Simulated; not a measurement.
# How bonds meet in amorphous 71Al₂O₃–29TiO₂ (mol %)

Amorphous 71Al₂O₃–29TiO₂ (mol %) at 3.31 g/cm³. 137 atoms were held at 4000 K as a melt, then quenched to 300 K at 300 K/ps, with the pair potential of Pedone and co-workers (2006). After that cell and atoms were relaxed with LDA.

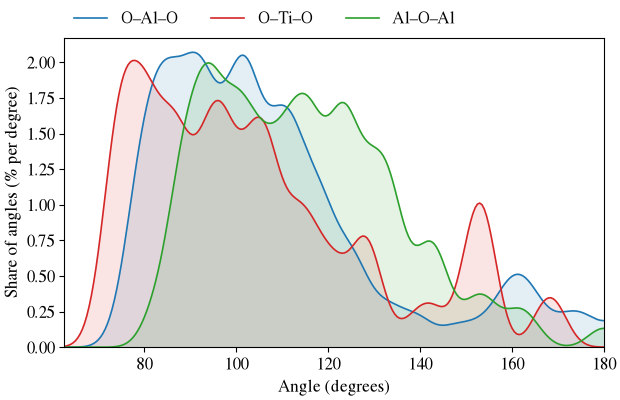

The O–Al–O angles average 107.0° with a standard deviation of 23.9°; 21 of the 44 Al atoms have four neighbours, 17 five and 6 six, counted to 2.3 Å. The O–Ti–O angles average 104.7° with a standard deviation of 25.7°; 5 of the 9 Ti atoms have five neighbours, 3 six and 1 four, counted to 2.7 Å. The Al–O–Al angles average 114.5° with a standard deviation of 19.8°. The curves are smoothed by 3°.

Unless a measurement is named, the values are calculated.

Run time: 8.5 min on 4 threads of Arm Neoverse V2, shared host (cell relaxation, LDA, Ti9Al44O84, 137 atoms, k-mesh 1×1×1, cutoff 420 eV).
